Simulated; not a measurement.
# A free-standing Co layer: spin-wave dispersion

A single flat layer of Co atoms on a triangular lattice, 2.50 Å apart. Magnons computed with LDA in FLEUR, from exchange couplings between the atomic moments.

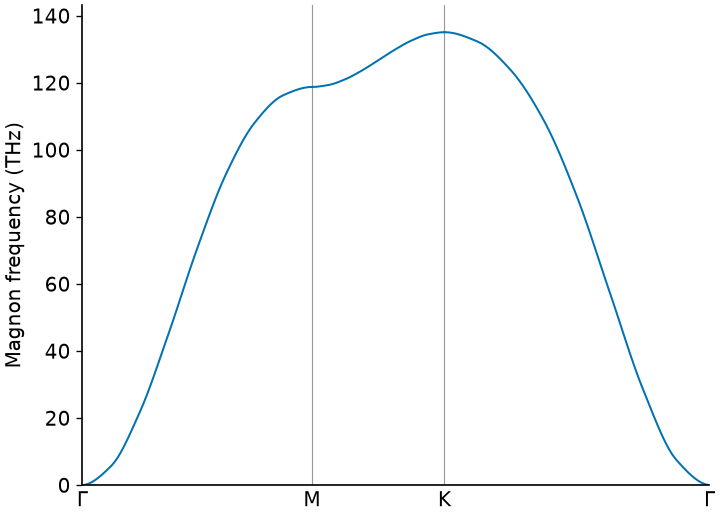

The order computed is ferromagnetic, with moments of 1.96 μB on Co. The one branch reaches up to 135.14 THz, at K. From Γ towards M the energy starts as the square of the wavevector, as it should in a ferromagnet. The calculation is adiabatic: no gap from magnetic anisotropy, and no damping, which in a metal can wash out the upper branches.

This is a model lattice, made to study magnetism, not a known crystal.

Measured cost of this study's runs, whether or not they are used above (FLEUR, Co, 1 atom), all on 2 MPI ranks of Intel Xeon at 2.70GHz, shared host:

| run | level | k-mesh | q-mesh | wall time |
| --- | --- | --- | --- | --- |
| SCF | LDA, LAPW, spin-polarised | 14×14×1 | – | 58 s |
| force theorem on a stored density | LDA, LAPW, spin-orbit | 30×30×1 | – | 47 s |
| force theorem on a stored density | LDA, LAPW | 24×24×1 | 6×6×1 | 1.7 min |

Each time is that of one step. Some steps read the files of earlier runs, which need not all be listed here.
